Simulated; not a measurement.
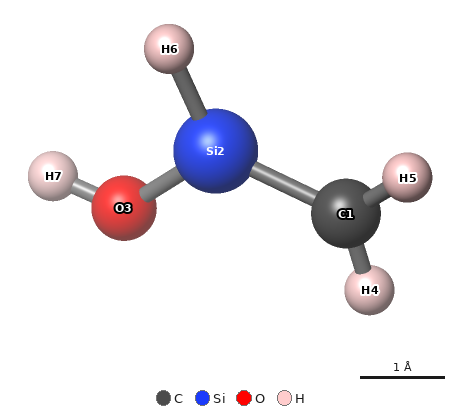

This is the input geometry for a relaxation of CH$_{4}$OSi. Style: ball-and-stick. Shown at a tilt.

Level of theory: RKS PBE0-D4/def2-TZVP.

Input file:
```yaml
crystal:
  periodic: [false, false, false]
  atoms:
    - {symbol: C, position_ang: [-1.236900, 0.264480, -0.512400]}
    - {symbol: Si, position_ang: [0.318410, 0.214610, 0.280140]}
    - {symbol: O, position_ang: [1.295560, -1.072390, 0.096050]}
    - {symbol: H, position_ang: [-1.592920, -0.535720, -1.135980]}
    - {symbol: H, position_ang: [-1.891600, 1.109960, -0.411050]}
    - {symbol: H, position_ang: [0.967940, 1.178620, 1.153120]}
    - {symbol: H, position_ang: [2.139510, -1.159560, 0.530120]}
basis:
  gaussian: {orbitals: def2-TZVP}
hamiltonian: {xc: pbe0, dispersion: d4}
relax: {f_tol: 0.005, max_steps: 200}
```

**Where does the relaxation end?**

After 7 geometry steps the energy has fallen by 0.102 eV. Largest force component: 1.8 eV/Å at the start, 0.0016 eV/Å at the end. The largest move after the best rigid fit is that of H5, 0.11 Å. By element the largest moves are H 0.11 Å, Si 0.08 Å, O 0.06 Å, C 0.04 Å. Near-neighbour distances that change, for instance: C1–Si2 1.746 → 1.686 Å, Si2–H6 1.454 → 1.478 Å, C1–H5 1.074 → 1.084 Å, Si2–O3 1.626 → 1.633 Å. Among the angles between lasting bonds that change: C1–Si2–H6 130.7° → 124.3°, Si2–O3–H7 123.6° → 117.7°, C1–Si2–O3 120.4° → 124.1°.

Final geometry:

```xyz
7

C    -1.2051    0.2507   -0.5074
Si    0.3028    0.1466    0.2402
O     1.3128   -1.1282    0.0898
H    -1.6306   -0.5118   -1.1463
H    -1.8025    1.1405   -0.3455
H     0.8746    1.1951    1.1118
H     2.1480   -1.0929    0.5574
```

After the run, drawn alike:

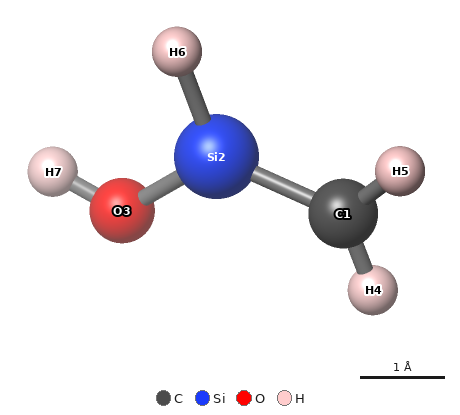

The PBE0-D4/def2-TZVP relaxation behind this (7 atoms in its input) needed 18 s of wall time on 2 threads (processor not recorded). The program was a development build.
